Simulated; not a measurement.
## Run report: CHNO, frequency calculation

The run: frequency calculation of CHNO, SMILES N#CO. Method and program: PBE/def2-SVP, RKS.

The geometry was optimised with PBE/def2-SVP. Figures and captions count atoms from 1; the log counts them from 0 in places.

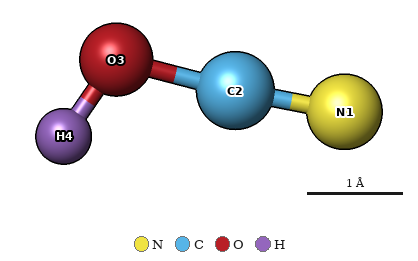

Fig. 1: The input geometry (ball-and-stick view, seen on its broad side; atoms are numbered from 1 in the order of the input).

### The input
```yaml
crystal:
  periodic: [false, false, false]
  atoms:
    - {symbol: N, position_ang: [-1.361684, -0.166046, 0.896994]}
    - {symbol: C, position_ang: [-0.431218, 0.072190, 0.218660]}
    - {symbol: O, position_ang: [0.564729, 0.407383, -0.549443]}
    - {symbol: H, position_ang: [1.228163, -0.313527, -0.566211]}
basis:
  gaussian: {orbitals: def2-SVP}
hamiltonian: {xc: pbe}
phonons: {temperatures: {t_min: 298.15, t_max: 298.15, t_step: 1}}
```

Hardware: 1 thread of Intel Xeon (Granite Rapids), 12 GiB of memory available, shared host.

Launched with:
```bash
dft run in.yaml --threads 1 --pin off --max-ram 3480MiB --events-out events.jsonl --progress --plain --runs-dir runs
```

### Log
```
Functional definition: PBE
  name "PBE"
  parameter kappa = 0.804
  parameter beta = 0.06672455060314922
  exchange = pbe_x(kappa = kappa, mu = beta*pi^2/3)
  correlation = pbe_c(beta = beta)
531 factors; their error is unknown
mean field evaluation 1: about -4574.4595 eV, gradient 5.5e1 eV
mean field evaluation 2: about -4544.5052 eV, gradient 1.2e2 eV
mean field evaluation 4: about -4580.3671 eV, gradient 8.1e0 eV
mean field evaluation 8: about -4580.4612 eV, gradient 1.4e-1 eV
mean field evaluation 16: about -4580.4612 eV, gradient 1.6e-5 eV
mean field -4580.46120842 eV, -168.3288446612 hartree, gradient 1.6e-5 eV, S^2 0.000000; 0 other end points of the search recorded, 0 dependent functions left out
the calculation of the forces begins
reference -4580.46122579 eV, -168.3288452995 hartree; 11, 11 occupied and 36, 36 virtual orbitals, 531 factors
these checks for a lower state are left out or cut short: stability, starts, cluster_reference, orbital_swaps, neighbouring_geometries, increment
531 factors; their error is unknown
mean field -4580.46087935 eV, -168.3288325681 hartree, gradient 1.3e-6 eV, S^2 0.000000; 0 other end points of the search recorded, 0 dependent functions left out
the calculation of the forces begins
reference -4580.46089672 eV, -168.3288332065 hartree; 11, 11 occupied and 36, 36 virtual orbitals, 531 factors
these checks for a lower state are left out or cut short: stability, starts, cluster_reference, orbital_swaps, neighbouring_geometries, increment
531 factors; their error is unknown
mean field evaluation 32: about -4580.4609 eV, gradient 1.3e-6 eV
mean field -4580.46088312 eV, -168.3288327067 hartree, gradient 1.3e-6 eV, S^2 0.000000; 0 other end points of the search recorded, 0 dependent functions left out
the calculation of the forces begins
reference -4580.46090048 eV, -168.3288333448 hartree; 11, 11 occupied and 36, 36 virtual orbitals, 531 factors
these checks for a lower state are left out or cut short: stability, starts, cluster_reference, orbital_swaps, neighbouring_geometries, increment
531 factors; their error is unknown
mean field -4580.46119462 eV, -168.3288441542 hartree, gradient 9.9e-7 eV, S^2 0.000000; 0 other end points of the search recorded, 0 dependent functions left out
the calculation of the forces begins
reference -4580.46121199 eV, -168.3288447924 hartree; 11, 11 occupied and 36, 36 virtual orbitals, 531 factors
these checks for a lower state are left out or cut short: stability, starts, cluster_reference, orbital_swaps, neighbouring_geometries, increment
531 factors; their error is unknown
mean field -4580.46119377 eV, -168.3288441229 hartree, gradient 2.7e-6 eV, S^2 0.000000; 0 other end points of the search recorded, 0 dependent functions left out
the calculation of the forces begins
reference -4580.46121114 eV, -168.3288447612 hartree; 11, 11 occupied and 36, 36 virtual orbitals, 531 factors
these checks for a lower state are left out or cut short: stability, starts, cluster_reference, orbital_swaps, neighbouring_geometries, increment
531 factors; their error is unknown
mean field -4580.46072980 eV, -168.3288270724 hartree, gradient 1.3e-6 eV, S^2 0.000000; 0 other end points of the search recorded, 0 dependent functions left out
the calculation of the forces begins
reference -4580.46074716 eV, -168.3288277103 hartree; 11, 11 occupied and 36, 36 virtual orbitals, 531 factors
these checks for a lower state are left out or cut short: stability, starts, cluster_reference, orbital_swaps, neighbouring_geometries, increment
531 factors; their error is unknown
mean field -4580.46073044 eV, -168.3288270960 hartree, gradient 1.3e-6 eV, S^2 0.000000; 0 other end points of the search recorded, 0 dependent functions left out
the calculation of the forces begins
reference -4580.46074782 eV, -168.3288277347 hartree; 11, 11 occupied and 36, 36 virtual orbitals, 531 factors
these checks for a lower state are left out or cut short: stability, starts, cluster_reference, orbital_swaps, neighbouring_geometries, increment
531 factors; their error is unknown
mean field evaluation 64: about -4580.4612 eV, gradient 1.0e-5 eV
mean field -4580.46117073 eV, -168.3288432764 hartree, gradient 1.3e-6 eV, S^2 0.000000; 0 other end points of the search recorded, 0 dependent functions left out
the calculation of the forces begins
reference -4580.46118811 eV, -168.3288439148 hartree; 11, 11 occupied and 36, 36 virtual orbitals, 531 factors
these checks for a lower state are left out or cut short: stability, starts, cluster_reference, orbital_swaps, neighbouring_geometries, increment
531 factors; their error is unknown
mean field -4580.46117163 eV, -168.3288433093 hartree, gradient 1.3e-6 eV, S^2 0.000000; 0 other end points of the search recorded, 0 dependent functions left out
the calculation of the forces begins
reference -4580.46118899 eV, -168.3288439474 hartree; 11, 11 occupied and 36, 36 virtual orbitals, 531 factors
these checks for a lower state are left out or cut short: stability, starts, cluster_reference, orbital_swaps, neighbouring_geometries, increment
531 factors; their error is unknown
mean field -4580.46101345 eV, -168.3288374963 hartree, gradient 1.3e-6 eV, S^2 0.000000; 0 other end points of the search recorded, 0 dependent functions left out
the calculation of the forces begins
reference -4580.46103083 eV, -168.3288381350 hartree; 11, 11 occupied and 36, 36 virtual orbitals, 531 factors
these checks for a lower state are left out or cut short: stability, starts, cluster_reference, orbital_swaps, neighbouring_geometries, increment
531 factors; their error is unknown
mean field -4580.46100687 eV, -168.3288372546 hartree, gradient 1.3e-6 eV, S^2 0.000000; 0 other end points of the search recorded, 0 dependent functions left out
the calculation of the forces begins
reference -4580.46102423 eV, -168.3288378925 hartree; 11, 11 occupied and 36, 36 virtual orbitals, 531 factors
these checks for a lower state are left out or cut short: stability, starts, cluster_reference, orbital_swaps, neighbouring_geometries, increment
531 factors; their error is unknown
mean field evaluation 96: about -4580.4611 eV, gradient 1.1e-6 eV
mean field -4580.46114605 eV, -168.3288423693 hartree, gradient 1.1e-6 eV, S^2 0.000000; 0 other end points of the search recorded, 0 dependent functions left out
the calculation of the forces begins
reference -4580.46116343 eV, -168.3288430079 hartree; 11, 11 occupied and 36, 36 virtual orbitals, 531 factors
these checks for a lower state are left out or cut short: stability, starts, cluster_reference, orbital_swaps, neighbouring_geometries, increment
531 factors; their error is unknown
mean field -4580.46114456 eV, -168.3288423145 hartree, gradient 1.7e-6 eV, S^2 0.000000; 0 other end points of the search recorded, 0 dependent functions left out
the calculation of the forces begins
reference -4580.46116192 eV, -168.3288429525 hartree; 11, 11 occupied and 36, 36 virtual orbitals, 531 factors
these checks for a lower state are left out or cut short: stability, starts, cluster_reference, orbital_swaps, neighbouring_geometries, increment
531 factors; their error is unknown
mean field -4580.46114415 eV, -168.3288422994 hartree, gradient 1.6e-6 eV, S^2 0.000000; 0 other end points of the search recorded, 0 dependent functions left out
the calculation of the forces begins
reference -4580.46116151 eV, -168.3288429375 hartree; 11, 11 occupied and 36, 36 virtual orbitals, 531 factors
these checks for a lower state are left out or cut short: stability, starts, cluster_reference, orbital_swaps, neighbouring_geometries, increment
531 factors; their error is unknown
mean field -4580.46114624 eV, -168.3288423762 hartree, gradient 1.3e-6 eV, S^2 0.000000; 0 other end points of the search recorded, 0 dependent functions left out
the calculation of the forces begins
reference -4580.46116361 eV, -168.3288430146 hartree; 11, 11 occupied and 36, 36 virtual orbitals, 531 factors
these checks for a lower state are left out or cut short: stability, starts, cluster_reference, orbital_swaps, neighbouring_geometries, increment
531 factors; their error is unknown
mean field -4580.46115960 eV, -168.3288428670 hartree, gradient 5.6e-7 eV, S^2 0.000000; 0 other end points of the search recorded, 0 dependent functions left out
the calculation of the forces begins
reference -4580.46117695 eV, -168.3288435049 hartree; 11, 11 occupied and 36, 36 virtual orbitals, 531 factors
these checks for a lower state are left out or cut short: stability, starts, cluster_reference, orbital_swaps, neighbouring_geometries, increment
531 factors; their error is unknown
mean field evaluation 128: about -4580.4612 eV, gradient 7.6e-7 eV
mean field -4580.46116100 eV, -168.3288429188 hartree, gradient 7.6e-7 eV, S^2 0.000000; 0 other end points of the search recorded, 0 dependent functions left out
the calculation of the forces begins
reference -4580.46117838 eV, -168.3288435574 hartree; 11, 11 occupied and 36, 36 virtual orbitals, 531 factors
Total energy: -4580.46122579 eV, -168.3288452995 hartree
Atom 0 at    -1.361684    -0.166046     0.896994 Å, force     0.000013    -0.000270     0.000134 eV/Å
Atom 1 at    -0.431218     0.072190     0.218660 Å, force    -0.000517     0.000261     0.000171 eV/Å
Atom 2 at     0.564729     0.407383    -0.549443 Å, force     0.000979    -0.000366    -0.000390 eV/Å
Atom 3 at     1.228163    -0.313527    -0.566211 Å, force    -0.000474     0.000374     0.000086 eV/Å
Dipole moment:     0.719447    -0.151387    -0.348597 e Å
Vibrations: 416.67 473.62 1094.32 1176.48 2326.13 3654.30 cm⁻¹, zero-point energy 0.566702 eV
```

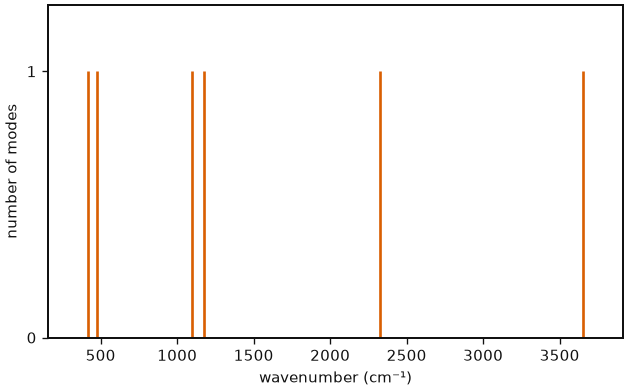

Fig. 2: Harmonic vibrational wavenumbers from the force constants; neighbouring modes closer than 15 cm⁻¹ are counted in one stick. 6 modes from 417 to 3654 cm⁻¹, none imaginary.

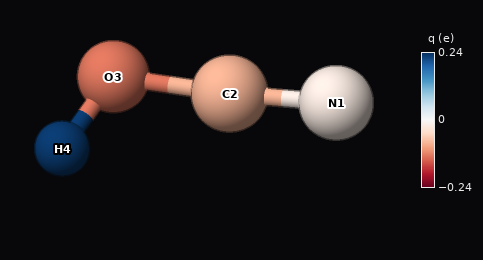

Fig. 3: Mulliken charges, as the colour of each atom (ball-and-stick view, seen at a tilt; atoms are numbered from 1 in the order of the input). By element: N −0.02, C −0.08, O −0.13 and H +0.23 e.

### Results in brief

| quantity | value |
| --- | --- |
| outcome | converged |
| total energy | −168.328845 hartree |
| basis functions | 47 |
| largest force | 0.001 eV/Å |
| zero-point energy | 0.020826 hartree |
| dipole moment | 3.91 D |
| wavenumbers, lowest and highest | 417 and 3654 cm⁻¹ |
| wall time | 3.9 s |
| peak memory | 0.11 GiB |
